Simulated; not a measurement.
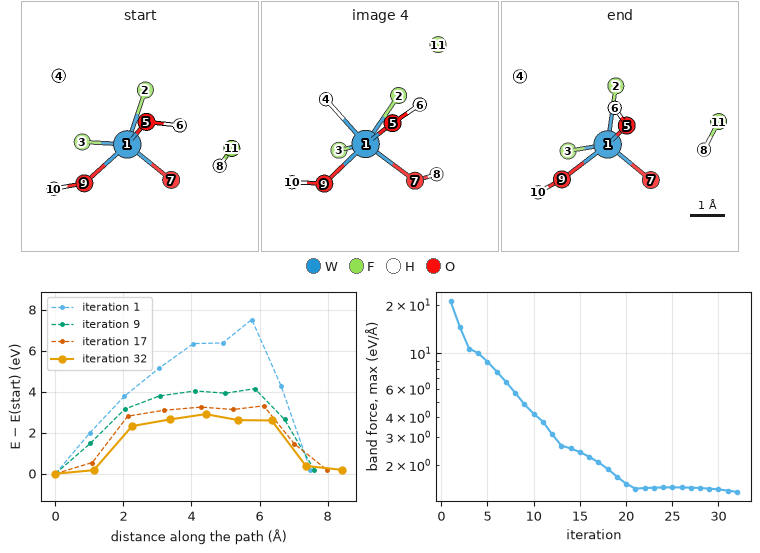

A search for the minimum-energy path of WH$_{4}$O$_{3}$F$_{3}$ (multiplicity 2) by the nudged elastic band. Images are numbered from 0 (start) to 8 (end). The plot follows the band through its iterations. Style: ball-and-stick. Shown at a tilt.

Method: UKS PBE/def2-SVP. Settings: 7 movable images; climbing image; force threshold 0.05 eV/Å; iteration limit 32; optimiser FIRE; largest step 0.02 Å; starting path through a guess of the saddle point.

Did the band converge, and can the barrier be trusted?

Answer. The result isn't final. The band hadn't converged when the run stopped after 32 iterations. The largest component of the band force went from 21 to 1.4 eV/Å. The barrier read from it is provisional: over the last two iterations the highest image moved from 2.93 eV to 2.91 eV. The step length is far from the usual. The first iteration put the highest image at 7.52 eV. Forward barrier 2.91 eV, backward barrier 2.72 eV, with image 4 at the top; the reaction energy is +0.19 eV.

The run took 17 min on 4 threads of Arm Neoverse V2 (shared host), peak memory 0.41 GiB.
